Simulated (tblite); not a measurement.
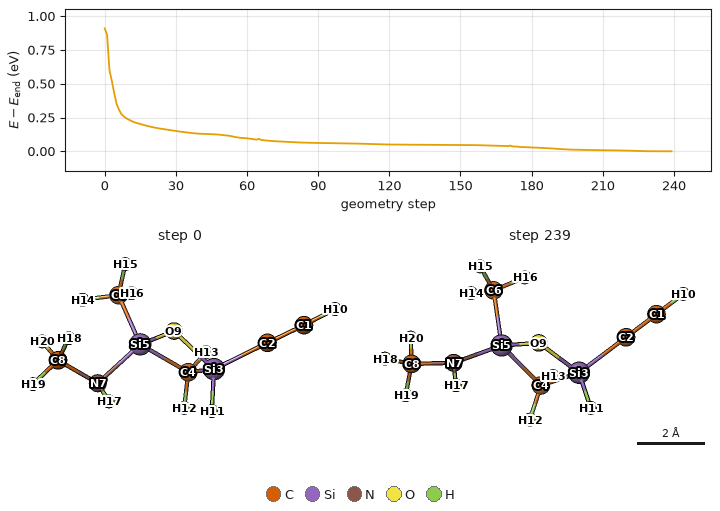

First and last geometry of a relaxation of C5H11NOSi2, with the history of the run. A ball-and-stick model, seen from a free direction.

All numbers below come from GFN2-xTB geometry optimisation, gas phase (tblite 0.8.0). 

**What do the curves and the structures tell?**

It converged. The largest move after the best rigid fit is that of H16, 1.57 Å. Largest moves by element: H 1.57 Å, N 0.95 Å, C 0.82 Å, O 0.48 Å, Si 0.38 Å. Some distances before and after: Si5–N7 1.788 → 1.711 Å, C4–Si5 1.852 → 1.926 Å, Si3–O9 1.718 → 1.655 Å, N7–H17 1.063 → 1.009 Å. Bond angles that change, for instance: Si5–N7–C8 110.5° → 124.0°, C4–Si5–N7 111.1° → 122.3°, Si5–N7–H17 106.8° → 117.9°. Among other motions, torsion angles change about Si5–C6 by about 60°, Si5–O9 by about 25°, Si3–O9 by about 25°. The energy falls by 0.910 eV in 239 geometry steps. Cost: 4.2 s on 1 thread of Arm Neoverse N1 (shared host).
